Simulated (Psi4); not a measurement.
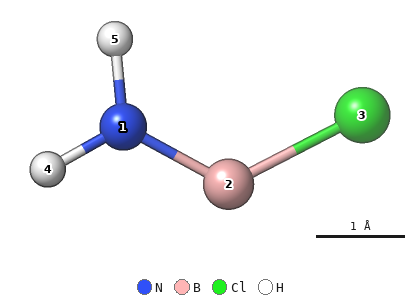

*The structure (ball-and-stick view, seen on its broad side; atoms are numbered from 1 in the order of the input).*

Bond lengths as drawn: B–Cl 1.75 Å, B–N 1.38 Å and H–N 1.01 Å.

Single-point calculation, with input and output: BNH2Cl

BNH2Cl, multiplicity 2, computed with HF/3-21G, UHF (Psi4 1.11).

The geometry comes from this level: PBE0-D4/def2-TZVP.

Input file (run.py)
```python
import psi4

psi4.set_memory('1600 MB')
psi4.set_num_threads(1)
psi4.core.set_output_file('output.dat', False)

with open('bclh2n.xyz') as f:
    atoms = ''.join(f.readlines()[2:])
m = psi4.geometry('0 2\n' + atoms + 'symmetry c1')

psi4.set_options({
    'basis': '3-21G',
    'reference': 'uhf',
    'puream': True,
    'e_convergence': 1e-09,
    'd_convergence': 1e-08,
    'scf_type': 'pk',
    'maxiter': 200,
})

e, wfn = psi4.energy("hf", return_wfn=True)
print(f'hf energy: {e:.10f} Eh')
```

File bclh2n.xyz
```
5
BClH2N
N     -0.334000     0.412100    -0.256700
B     -0.098400    -0.544600     0.704400
Cl     1.343200    -1.526200     0.784600
H     -1.176700     0.959900    -0.273100
H      0.315800     0.625100    -1.000600
```

Machine: 1 thread of Intel Xeon (Granite Rapids), 64 GiB of memory available, shared host.

Command:
```bash
python run.py
```

Output
```
=> Loading Basis Set <=

    Name: 3-21G
    Role: ORBITAL
    Keyword: BASIS

         ---------------------------------------------------------
                                   SCF
                              UHF Reference
                        1 Threads,   1525 MiB Core
         ---------------------------------------------------------

  ==> Geometry <==

    Molecular point group: c1
    Full point group: C1

    Geometry (in Angstrom), charge = 0, multiplicity = 2:

       Center              X                  Y                   Z               Mass
    ------------   -----------------  -----------------  -----------------  -----------------
         N           -0.984713110301     1.250804454460    -0.745648147669    14.003074004430
         B           -0.749113110301     0.294104454460     0.215451852331    11.009305360000
         CL           0.692486889699    -0.687495545540     0.295651852331    34.968852682000
         H           -1.827413110301     1.798604454460    -0.762048147669     1.007825032230
         H           -0.334913110301     1.463804454460    -1.489548147669     1.007825032230

  Running in c1 symmetry.

  Rotational constants: A =      2.88377  B =      0.18099  C =      0.17030 [cm^-1]
  Rotational constants: A =  86453.15380  B =   5425.96620  C =   5105.53313 [MHz]
  Nuclear repulsion =   77.618076098494583

  Charge       = 0
  Multiplicity = 2
  Electrons    = 31
  Nalpha       = 16
  Nbeta        = 15

  ==> Algorithm <==

  SCF Algorithm Type is PK.
  DIIS enabled.
  MOM disabled.
  Fractional occupation disabled.
  Guess Type is SAD.
  Energy threshold   = 1.00e-09
  Density threshold  = 1.00e-08
  Integral threshold = 1.00e-12

  ==> Primary Basis <==

  Basis Set: 3-21G
    Blend: 3-21G
    Number of shells: 21
    Number of basis functions: 35
    Number of Cartesian functions: 35
    Spherical Harmonics?: true
    Max angular momentum: 1

  ==> Integral Setup <==

  Using in-core PK algorithm.
   Calculation information:
      Number of atoms:                   5
      Number of AO shells:              21
      Number of primitives:             39
      Number of atomic orbitals:        35
      Number of basis functions:        35

      Integral cutoff                 1.00e-12
      Number of threads:                 1

  Performing in-core PK
  Using 397530 doubles for integral storage.
  We computed 24112 shell quartets total.
  Whereas there are 26796 unique shell quartets.

  ==> DiskJK: Disk-Based J/K Matrices <==

    J tasked:                  Yes
    K tasked:                  Yes
    wK tasked:                  No
    Memory [MiB]:             1144
    Schwarz Cutoff:          1E-12

  Minimum eigenvalue in the overlap matrix is 1.9889073330E-02.
  Reciprocal condition number of the overlap matrix is 5.0903321868E-03.
    Using symmetric orthogonalization.

  ==> Pre-Iterations <==

  SCF Guess: Superposition of Atomic Densities via on-the-fly atomic UHF (no occupation information).

   -------------------------
    Irrep   Nso     Nmo
   -------------------------
     A         35      35
   -------------------------
    Total      35      35
   -------------------------

  ==> Iterations <==

                        Total Energy        Delta E     RMS |[F,P]|

   @UHF iter SAD:  -536.65364119749722   -5.36654e+02   0.00000e+00
   @UHF iter   1:  -537.12611180625652   -4.72471e-01   8.88021e-03 DIIS/ADIIS
   @UHF iter   2:  -537.16742411302607   -4.13123e-02   4.17267e-03 DIIS/ADIIS
   @UHF iter   3:  -537.17625630996235   -8.83220e-03   7.59620e-04 DIIS/ADIIS
   @UHF iter   4:  -537.17699682781449   -7.40518e-04   2.35204e-04 DIIS/ADIIS
   @UHF iter   5:  -537.17709552978170   -9.87020e-05   1.24424e-04 DIIS/ADIIS
   @UHF iter   6:  -537.17714262810171   -4.70983e-05   6.76436e-05 DIIS
   @UHF iter   7:  -537.17716229766540   -1.96696e-05   2.64587e-05 DIIS
   @UHF iter   8:  -537.17716516007215   -2.86241e-06   9.23205e-06 DIIS
   @UHF iter   9:  -537.17716544232576   -2.82254e-07   3.14172e-06 DIIS
   @UHF iter  10:  -537.17716546961958   -2.72938e-08   8.68183e-07 DIIS
   @UHF iter  11:  -537.17716547143482   -1.81524e-09   1.89015e-07 DIIS
   @UHF iter  12:  -537.17716547151906   -8.42419e-11   5.64298e-08 DIIS
   @UHF iter  13:  -537.17716547152713   -8.07177e-12   1.32137e-08 DIIS
   @UHF iter  14:  -537.17716547152804   -9.09495e-13   4.06685e-09 DIIS
  Energy and wave function converged.

  ==> Post-Iterations <==

   @Spin Contamination Metric:   7.629618218E-03
   @S^2 Expected:                7.500000000E-01
   @S^2 Observed:                7.576296182E-01
   @S   Expected:                5.000000000E-01
   @S   Observed:                5.000000000E-01

    Orbital Energies [Eh]
    ---------------------

    Alpha Occupied:

       1A   -104.089578     2A    -15.508869     3A    -10.486988
       4A     -7.950791     5A     -7.946648     6A     -7.946086
       7A     -7.643216     8A     -1.194499     9A     -1.109023
      10A     -0.733719    11A     -0.710648    12A     -0.581949
      13A     -0.505612    14A     -0.482082    15A     -0.430829
      16A     -0.343170

    Alpha Virtual:

      17A      0.150086    18A      0.253324    19A      0.266304
      20A      0.335527    21A      0.411659    22A      0.628504
      23A      0.638922    24A      0.703422    25A      0.790302
      26A      0.839579    27A      0.845317    28A      0.920667
      29A      1.026221    30A      1.200830    31A      1.333476
      32A      1.422239    33A      1.605217    34A      1.677584
      35A      2.689511

    Beta Occupied:

       1A   -104.088592     2A    -15.510609     3A    -10.485802
       4A     -7.948931     5A     -7.945718     6A     -7.944183
       7A     -7.621607     8A     -1.192552     9A     -1.099562
      10A     -0.716250    11A     -0.697771    12A     -0.552107
      13A     -0.503246    14A     -0.460976    15A     -0.441993

    Beta Virtual:

      16A      0.120325    17A      0.195355    18A      0.259579
      19A      0.288553    20A      0.348211    21A      0.437226
      22A      0.665392    23A      0.689358    24A      0.764735
      25A      0.800066    26A      0.846124    27A      0.847536
      28A      0.942813    29A      1.039265    30A      1.205909
      31A      1.342908    32A      1.413197    33A      1.606063
      34A      1.684067    35A      2.690478

    Final Occupation by Irrep:
              A
    DOCC [    15 ]
    SOCC [     1 ]
    NA   [    16 ]
    NB   [    15 ]

  @UHF Final Energy:  -537.17716547152804

   => Energetics <=

    Nuclear Repulsion Energy =             77.6180760984945834
    One-Electron Energy =                -894.7168721809337057
    Two-Electron Energy =                 279.9216306109110519
    Total Energy =                       -537.1771654715280420

  UHF NO Occupations:
  HONO-2 :   14  A 1.9995359
  HONO-1 :   15  A 1.9970490
  HONO-0 :   16  A 1.0000000
  LUNO+0 :   17  A 0.0029510
  LUNO+1 :   18  A 0.0004641
  LUNO+2 :   19  A 0.0002176
  LUNO+3 :   20  A 0.0001167

Computation Completed

Properties will be evaluated at   0.000000,   0.000000,   0.000000 [a0]

Properties computed using the SCF density matrix

 Multipole Moments:

 ------------------------------------------------------------------------------------
     Multipole            Electronic (a.u.)      Nuclear  (a.u.)        Total (a.u.)
 ------------------------------------------------------------------------------------

 L = 1.  Multiply by 2.5417464519 to convert [e a0] to [Debye]
 Dipole X            :          1.2535057           -1.9437844           -0.6902787
 Dipole Y            :         -2.3483553            3.4036577            1.0553024
 Dipole Z            :          1.8494896           -2.5847534           -0.7352637
 Magnitude           :                                                    1.4597125

 ------------------------------------------------------------------------------------

	total time  =          0 seconds =       0.00 minutes
```

Standard output
```
hf energy: -537.1771654715 Eh
```

Summary

| quantity | value |
| --- | --- |
| outcome | converged |
| total energy | −537.177165 hartree |
| basis functions | 35 |
| ⟨S²⟩ | 0.758 |
| dipole moment | 3.71 D |
| wall time | 1.1 s |
| peak memory | 0.37 GiB |
